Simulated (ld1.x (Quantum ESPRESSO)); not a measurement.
# An RRKJ potential for tellurium, from input to tests, part 2 of 2

Do these settings give a usable potential? It is generated, then checked for transferability, scattering, ghosts and hardness.

ld1.x (Quantum ESPRESSO) 7.5; PBE, scalar-relativistic. Earlier steps stand in the parts before.

### 3 Testing the new file in other configurations

Input file Te.test.in:

```
 &input
   title='Te', zed=52., rel=1, dft='PBE', iswitch=2,
   config='[Kr] 4d10 5s1.75 5p4.25'
 /
 &test
   file_pseudo='Te.UPF', nconf=8,
   configts(1)='4s2 4p6 4d10 5s1.75 5p4.25',
   configts(2)='4s2 4p6 4d10 5s2 5p4',
   configts(3)='4s2 4p6 4d10 5s2 5p3',
   configts(4)='4s2 4p6 4d10 5s2 5p2',
   configts(5)='4s2 4p6 4d10 5s2 5p0',
   configts(6)='4s2 4p6 4d10 5s0 5p6',
   configts(7)='4s2 4p6 4d9 5s2 5p4',
   configts(8)='4s2 4p6 4d10 5s1 5p5'
 /
```

Started as:

```bash
$ ld1.x < Te.test.in > Te.test.out
```

Te.test.out, the pseudopotential blocks, each with the warnings that came before it:

```text
     Warning: n=1, l=0 expected 0 nodes, found 1
     ---------------------- Testing the pseudopotential ----------------------

     Te
     scalar relativistic calculation

     atomic number is 52.00   valence charge is 24.00
     dft =PBE   lsd =0 sic =0 latt =0  beta=0.20 tr2=1.0E-14
     mesh =1245 r(mesh) =  99.36066 xmin = -7.00 dx = 0.01250

     n l     nl             e AE (Ry)        e PS (Ry)    De AE-PS (Ry)
     1 0     4S   1( 2.00)      -12.10866      -12.10865       -0.00001
     2 1     4P   1( 6.00)       -8.43511       -8.43511       -0.00000
     3 2     4D   1(10.00)       -3.08659       -3.08660        0.00001
     2 0     5S   1( 1.75)       -1.12456       -1.20920        0.08464  !
     3 1     5P   1( 4.25)       -0.44791       -0.51560        0.06768  !

     eps = 7.7E-15  iter = 23

     Etot =  -13588.801055 Ry,   -6794.400528 Ha, -184885.057064 eV
     Etotps =  -652.016582 Ry,    -326.008291 Ha,   -8871.137526 eV

     Ekin =     196.500209 Ry,      98.250105 Ha,    2673.521549 eV
     Encl =   -1120.622512 Ry,    -560.311256 Ha,  -15246.846008 eV
     Ehrt =     443.782031 Ry,     221.891016 Ha,    6037.962129 eV
     Ecxc =    -157.710483 Ry,     -78.855241 Ha,   -2145.760429 eV
     (Ecc =    -108.748495 Ry,     -54.374248 Ha,   -1479.598657 eV)
     Epseu=     -13.965828 Ry,      -6.982914 Ha,    -190.014767 eV

     ---------------------- End of pseudopotential test ----------------------

     ---------------------- Testing the pseudopotential ----------------------

     Te
     scalar relativistic calculation

     atomic number is 52.00   valence charge is 24.00
     dft =PBE   lsd =0 sic =0 latt =0  beta=0.20 tr2=1.0E-14
     mesh =1245 r(mesh) =  99.36066 xmin = -7.00 dx = 0.01250

     n l     nl             e AE (Ry)        e PS (Ry)    De AE-PS (Ry)
     1 0     4S   1( 2.00)      -12.08227      -12.08692        0.00465
     2 1     4P   1( 6.00)       -8.40892       -8.41348        0.00456
     3 2     4D   1(10.00)       -3.06146       -3.06535        0.00389
     2 0     5S   1( 2.00)       -1.11044       -1.19651        0.08607  !
     3 1     5P   1( 4.00)       -0.43754       -0.50612        0.06858  !

     eps = 1.0E-15  iter = 22

     Etot =  -13588.969734 Ry,   -6794.484867 Ha, -184887.352059 eV
     Etotps =  -652.189577 Ry,    -326.094789 Ha,   -8873.491248 eV
     dEtot_ae =      -0.168679 Ry
     dEtot_ps =      -0.172995 Ry,   Delta E=       0.004316 Ry

     Ekin =     196.369146 Ry,      98.184573 Ha,    2671.738339 eV
     Encl =   -1121.150398 Ry,    -560.575199 Ha,  -15254.028259 eV
     Ehrt =     444.239591 Ry,     222.119796 Ha,    6044.187549 eV
     Ecxc =    -157.729596 Ry,     -78.864798 Ha,   -2146.020486 eV
     (Ecc =    -108.748495 Ry,     -54.374248 Ha,   -1479.598657 eV)
     Epseu=     -13.918320 Ry,      -6.959160 Ha,    -189.368391 eV

     ---------------------- End of pseudopotential test ----------------------

     ---------------------- Testing the pseudopotential ----------------------

     Te
     scalar relativistic calculation

     atomic number is 52.00   valence charge is 24.00
     dft =PBE   lsd =0 sic =0 latt =0  beta=0.20 tr2=1.0E-14
     mesh =1245 r(mesh) =  99.36066 xmin = -7.00 dx = 0.01250

     n l     nl             e AE (Ry)        e PS (Ry)    De AE-PS (Ry)
     1 0     4S   1( 2.00)      -12.74770      -12.80977        0.06207  !
     2 1     4P   1( 6.00)       -9.07404       -9.13567        0.06163  !
     3 2     4D   1(10.00)       -3.72467       -3.78306        0.05839  !
     2 0     5S   1( 2.00)       -1.72300       -1.85937        0.13637  !
     3 1     5P   1( 3.00)       -1.00564       -1.12949        0.12385  !

     eps = 5.3E-15  iter = 24

     Etot =  -13588.254684 Ry,   -6794.127342 Ha, -184877.623306 eV
     Etotps =  -651.378454 Ry,    -325.689227 Ha,   -8862.455350 eV
     dEtot_ae =       0.546371 Ry
     dEtot_ps =       0.638128 Ry,   Delta E=      -0.091757 Ry

     Ekin =     195.739291 Ry,      97.869646 Ha,    2663.168727 eV
     Encl =   -1103.852566 Ry,    -551.926283 Ha,  -15018.679270 eV
     Ehrt =     427.674912 Ry,     213.837456 Ha,    5818.813614 eV
     Ecxc =    -156.987336 Ry,     -78.493668 Ha,   -2135.921520 eV
     (Ecc =    -108.748495 Ry,     -54.374248 Ha,   -1479.598657 eV)
     Epseu=     -13.952755 Ry,      -6.976377 Ha,    -189.836901 eV

     ---------------------- End of pseudopotential test ----------------------

     ---------------------- Testing the pseudopotential ----------------------

     Te
     scalar relativistic calculation

     atomic number is 52.00   valence charge is 24.00
     dft =PBE   lsd =0 sic =0 latt =0  beta=0.20 tr2=1.0E-14
     mesh =1245 r(mesh) =  99.36066 xmin = -7.00 dx = 0.01250

     n l     nl             e AE (Ry)        e PS (Ry)    De AE-PS (Ry)
     1 0     4S   1( 2.00)      -13.51021      -13.63065        0.12044  !
     2 1     4P   1( 6.00)       -9.83581       -9.95531        0.11949  !
     3 2     4D   1(10.00)       -4.48250       -4.59506        0.11257  !
     2 0     5S   1( 2.00)       -2.40445       -2.59379        0.18934  !
     3 1     5P   1( 2.00)       -1.63930       -1.82346        0.18416  !

     eps = 2.7E-15  iter = 21

     Etot =  -13586.937253 Ry,   -6793.468626 Ha, -184859.698745 eV
     Etotps =  -649.907189 Ry,    -324.953594 Ha,   -8842.437772 eV
     dEtot_ae =       1.863802 Ry
     dEtot_ps =       2.109393 Ry,   Delta E=      -0.245591 Ry

     Ekin =     194.743383 Ry,      97.371691 Ha,    2649.618703 eV
     Encl =   -1084.185719 Ry,    -542.092860 Ha,  -14751.098182 eV
     Ehrt =     409.677690 Ry,     204.838845 Ha,    5573.948926 eV
     Ecxc =    -156.123366 Ry,     -78.061683 Ha,   -2124.166601 eV
     (Ecc =    -108.748495 Ry,     -54.374248 Ha,   -1479.598657 eV)
     Epseu=     -14.019177 Ry,      -7.009588 Ha,    -190.740617 eV

     ---------------------- End of pseudopotential test ----------------------

     ---------------------- Testing the pseudopotential ----------------------

     Te
     scalar relativistic calculation

     atomic number is 52.00   valence charge is 24.00
     dft =PBE   lsd =0 sic =0 latt =0  beta=0.20 tr2=1.0E-14
     mesh =1245 r(mesh) =  99.36066 xmin = -7.00 dx = 0.01250

     n l     nl             e AE (Ry)        e PS (Ry)    De AE-PS (Ry)
     1 0     4S   1( 2.00)      -15.26293      -15.50893        0.24601  !
     2 1     4P   1( 6.00)      -11.58525      -11.82905        0.24380  !
     3 2     4D   1(10.00)       -6.21646       -6.44301        0.22655  !
     2 0     5S   1( 2.00)       -3.91293       -4.22503        0.31210  !
     3 1     5P   1( 0.00)       -3.04765       -3.37570        0.32806  !

     eps = 2.8E-15  iter = 17

     Etot =  -13582.278844 Ry,   -6791.139422 Ha, -184796.317860 eV
     Etotps =  -644.740998 Ry,    -322.370499 Ha,   -8772.148158 eV
     dEtot_ae =       6.522211 Ry
     dEtot_ps =       7.275584 Ry,   Delta E=      -0.753373 Ry

     Ekin =     191.587285 Ry,      95.793642 Ha,    2606.677803 eV
     Encl =   -1039.094700 Ry,    -519.547350 Ha,  -14137.603613 eV
     Ehrt =     371.164630 Ry,     185.582315 Ha,    5049.952053 eV
     Ecxc =    -154.138619 Ry,     -77.069309 Ha,   -2097.162748 eV
     (Ecc =    -108.748495 Ry,     -54.374248 Ha,   -1479.598657 eV)
     Epseu=     -14.259594 Ry,      -7.129797 Ha,    -194.011653 eV

     ---------------------- End of pseudopotential test ----------------------

     ---------------------- Testing the pseudopotential ----------------------

     Te
     scalar relativistic calculation

     atomic number is 52.00   valence charge is 24.00
     dft =PBE   lsd =0 sic =0 latt =0  beta=0.20 tr2=1.0E-14
     mesh =1245 r(mesh) =  99.36066 xmin = -7.00 dx = 0.01250

     n l     nl             e AE (Ry)        e PS (Ry)    De AE-PS (Ry)
     1 0     4S   1( 2.00)      -12.28593      -12.25276       -0.03316  !
     2 1     4P   1( 6.00)       -8.61095       -8.57848       -0.03247  !
     3 2     4D   1(10.00)       -3.25492       -3.22762       -0.02730  !
     2 0     5S   1( 0.00)       -1.21726       -1.29250        0.07524  !
     3 1     5P   1( 6.00)       -0.51619       -0.57805        0.06186  !

     eps = 5.2E-15  iter = 23

     Etot =  -13587.595200 Ry,   -6793.797600 Ha, -184868.650577 eV
     Etotps =  -650.784129 Ry,    -325.392064 Ha,   -8854.369144 eV
     dEtot_ae =       1.205855 Ry
     dEtot_ps =       1.232453 Ry,   Delta E=      -0.026599 Ry

     Ekin =     197.467889 Ry,      98.733945 Ha,    2686.687505 eV
     Encl =   -1117.116589 Ry,    -558.558295 Ha,  -15199.145493 eV
     Ehrt =     440.770304 Ry,     220.385152 Ha,    5996.985495 eV
     Ecxc =    -157.596528 Ry,     -78.798264 Ha,   -2144.209993 eV
     (Ecc =    -108.748495 Ry,     -54.374248 Ha,   -1479.598657 eV)
     Epseu=     -14.309205 Ry,      -7.154603 Ha,    -194.686657 eV

     ---------------------- End of pseudopotential test ----------------------

     ---------------------- Testing the pseudopotential ----------------------

     Te
     scalar relativistic calculation

     atomic number is 52.00   valence charge is 24.00
     dft =PBE   lsd =0 sic =0 latt =0  beta=0.20 tr2=1.0E-14
     mesh =1245 r(mesh) =  99.36066 xmin = -7.00 dx = 0.01250

     n l     nl             e AE (Ry)        e PS (Ry)    De AE-PS (Ry)
     1 0     4S   1( 2.00)      -13.31520      -13.31234       -0.00285
     2 1     4P   1( 6.00)       -9.61700       -9.61896        0.00195
     3 2     4D   1( 9.00)       -4.20658       -4.21070        0.00412
     2 0     5S   1( 2.00)       -1.88482       -2.00561        0.12079  !
     3 1     5P   1( 4.00)       -1.11336       -1.23456        0.12120  !

     eps = 4.4E-15  iter = 21

     Etot =  -13585.349634 Ry,   -6792.674817 Ha, -184838.098092 eV
     Etotps =  -648.562980 Ry,    -324.281490 Ha,   -8824.148873 eV
     dEtot_ae =       3.451421 Ry
     dEtot_ps =       3.453602 Ry,   Delta E=      -0.002181 Ry

     Ekin =     191.983053 Ry,      95.991526 Ha,    2612.062499 eV
     Encl =   -1089.929106 Ry,    -544.964553 Ha,  -14829.240936 eV
     Ehrt =     418.712516 Ry,     209.356258 Ha,    5696.873993 eV
     Ecxc =    -156.339567 Ry,     -78.169784 Ha,   -2127.108175 eV
     (Ecc =    -108.748495 Ry,     -54.374248 Ha,   -1479.598657 eV)
     Epseu=     -12.989875 Ry,      -6.494938 Ha,    -176.736253 eV

     ---------------------- End of pseudopotential test ----------------------

     ---------------------- Testing the pseudopotential ----------------------

     Te
     scalar relativistic calculation

     atomic number is 52.00   valence charge is 24.00
     dft =PBE   lsd =0 sic =0 latt =0  beta=0.20 tr2=1.0E-14
     mesh =1245 r(mesh) =  99.36066 xmin = -7.00 dx = 0.01250

     n l     nl             e AE (Ry)        e PS (Ry)    De AE-PS (Ry)
     1 0     4S   1( 2.00)      -12.18612      -12.17204       -0.01408  !
     2 1     4P   1( 6.00)       -8.51198       -8.49818       -0.01380  !
     3 2     4D   1(10.00)       -3.16026       -3.14860       -0.01166  !
     2 0     5S   1( 1.00)       -1.16552       -1.24602        0.08050  !
     3 1     5P   1( 5.00)       -0.47804       -0.54314        0.06510  !

     eps = 3.9E-15  iter = 19

     Etot =  -13588.289507 Ry,   -6794.144754 Ha, -184878.097105 eV
     Etotps =  -651.492864 Ry,    -325.746432 Ha,   -8864.011983 eV
     dEtot_ae =       0.511548 Ry
     dEtot_ps =       0.523718 Ry,   Delta E=      -0.012170 Ry

     Ekin =     196.904488 Ry,      98.452244 Ha,    2679.022039 eV
     Encl =   -1119.081582 Ry,    -559.540791 Ha,  -15225.880583 eV
     Ehrt =     442.452548 Ry,     221.226274 Ha,    6019.873592 eV
     Ecxc =    -157.657575 Ry,     -78.828787 Ha,   -2145.040581 eV
     (Ecc =    -108.748495 Ry,     -54.374248 Ha,   -1479.598657 eV)
     Epseu=     -14.110744 Ry,      -7.055372 Ha,    -191.986449 eV

     ---------------------- End of pseudopotential test ----------------------
```

Energies count from the reference configuration 4s2 4p6 4d10 5s1.75 5p4.25; the error is all-electron less pseudo.

```csv
valence configuration,charge,ΔE all-electron (eV),error AE − PS (meV)
4s2 4p6 4d10 5s2 5p4,0,-2.295,+59
4s2 4p6 4d10 5s2 5p3,+1,7.434,-1248
4s2 4p6 4d10 5s2 5p2,+2,25.358,-3341
4s2 4p6 4d10 5s2 5p0,+4,88.739,-10250
4s2 4p6 4d10 5s0 5p6,0,16.406,-362
4s2 4p6 4d9 5s2 5p4,+1,46.959,-30
4s2 4p6 4d10 5s1 5p5,0,6.960,-166
```

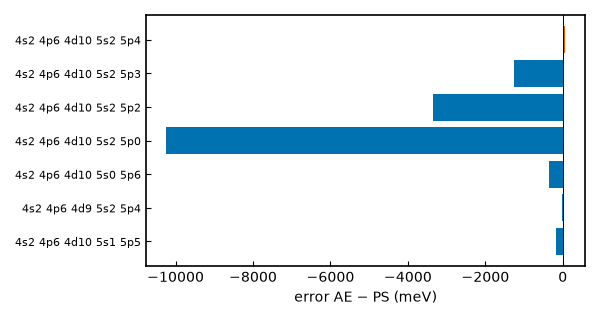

Error of the potential in each test configuration.

### 4 Does it scatter like the atom?

Taken from the files of the generation run. The phase is arctan(r·u′/u) with u = r·R, unwrapped, with energies in Ry. A pole is an energy at which the radial function vanishes at the test radius. The pseudo phase is shifted by a multiple of π to meet the all-electron one at the reference energy. Levels narrower than the energy grid can be missing from the poles. The last column is the largest difference on the grid between −1 and +1 Ry.

```tsv
channel	radius (bohr)	reference (Ry)	poles AE	poles PS	window around the reference with phases within 0.05 rad (Ry)	largest difference near zero (rad)
s	1.66	-12.11	-11.95	-11.95	below -2.7	0.263
p	1.66	-8.44	-8.14	-8.14	below -1.6	0.467
d	1.66	-3.09	-2.31	-2.31	below 2.8	0.013
```

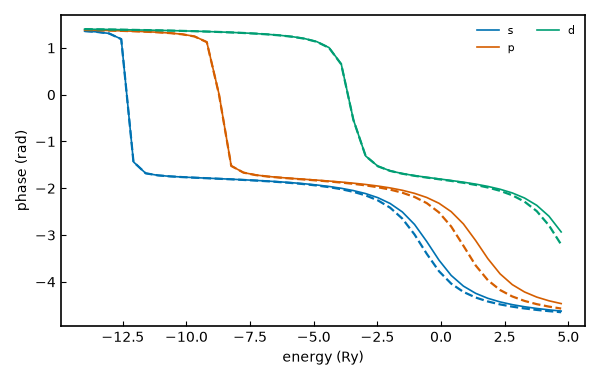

All-electron (solid) and pseudo (dashed) phases against energy.

### 5 Cutoff and ghost test in a Bessel basis

This step uses the generator's waves and projectors in a separate script. Basis: spherical Bessel functions vanishing at 20 bohr, q² up to the cutoff; potential fixed at the reference.

All-electron valence levels (Ry): 4s -12.1087, 5s -1.1246, 4d -3.0866, 4p -8.4351, 5p -0.4479. The lowest levels of each channel (Ry) by cutoff; the last column sums, over occupied levels, occupation times the distance from the level at 400 Ry. A positive value at high cutoff is not a bound level.

| cutoff (Ry) | s #1 | s #2 | d #1 | p #1 | p #2 | f #1 | Σ f·Δε (mRy) |
| --- | --- | --- | --- | --- | --- | --- | --- |
| 8 | -8.5399 | -0.5758 | -0.1495 | -3.8523 | -0.0854 | 0.1130 | 66942.9 |
| 18 | -8.9140 | -0.6355 | -1.1111 | -7.0526 | -0.2836 | 0.1130 | 36429.8 |
| 40 | -11.1005 | -0.9467 | -2.6177 | -8.3916 | -0.4894 | 0.1130 | 7537.3 |
| 60 | -11.8979 | -1.1370 | -3.0222 | -8.4341 | -0.5146 | 0.1130 | 1202.2 |
| 100 | -12.1070 | -1.2084 | -3.0866 | -8.4350 | -0.5155 | 0.1130 | 6.7 |
| 110 | -12.1082 | -1.2090 | -3.0866 | -8.4351 | -0.5156 | 0.1130 | 2.2 |
| 140 | -12.1085 | -1.2091 | -3.0866 | -8.4351 | -0.5156 | 0.1130 | 0.8 |
| 180 | -12.1086 | -1.2091 | -3.0867 | -8.4351 | -0.5156 | 0.1130 | 0.3 |
| 400 | -12.1087 | -1.2091 | -3.0867 | -8.4351 | -0.5156 | 0.1130 | 0.0 |

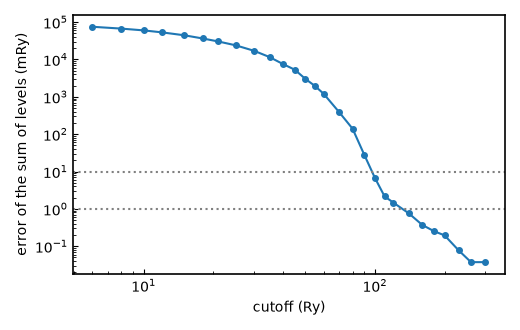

Occupation-weighted error of the valence levels against the cutoff; the dotted lines mark 10 and 1 mRy.

The sum stays within 10 mRy from 100 Ry and within 1 mRy from 140 Ry. The sum leaves out empty levels, which can need more. Ghost test: no level below the all-electron spectrum of its channel (s, d, p, f tested).

### 6 Outcome

The summary covers parts 1 to 2.

```
                                                quantity                                 value
               cutoffs for 10 and 1 mRy, occupied levels                     100 Ry and 140 Ry
                                            bound ghosts                            none found
                       largest miss of a reference level                         1152 meV (5s)
                            largest test error (AE − PS)  -10250 meV, for 4s2 4p6 4d10 5s2 5p0
largest phase difference near zero energy, channels read                             0.467 rad
```

In words: Already in the reference configuration the 5s level is off by 1152 meV; it has no partial wave or projector of its own. By total energies transferability is poor: the largest error is 10250 meV on 88.7 eV, for 4s2 4p6 4d10 5s2 5p0. That test lies far up in energy; among those under 40 eV, nearer to bonding, the largest error is 3341 meV. By its cutoff, 100 Ry for the looser tolerance, it is hard. No bound ghost shows below the valence levels. Of the channels read, p scatters worst near zero energy, by up to 0.47 rad. These are tests on the free atom; a crystal test is still owed.

The run behind this took 1.7 s of wall time on one thread (processor not recorded).
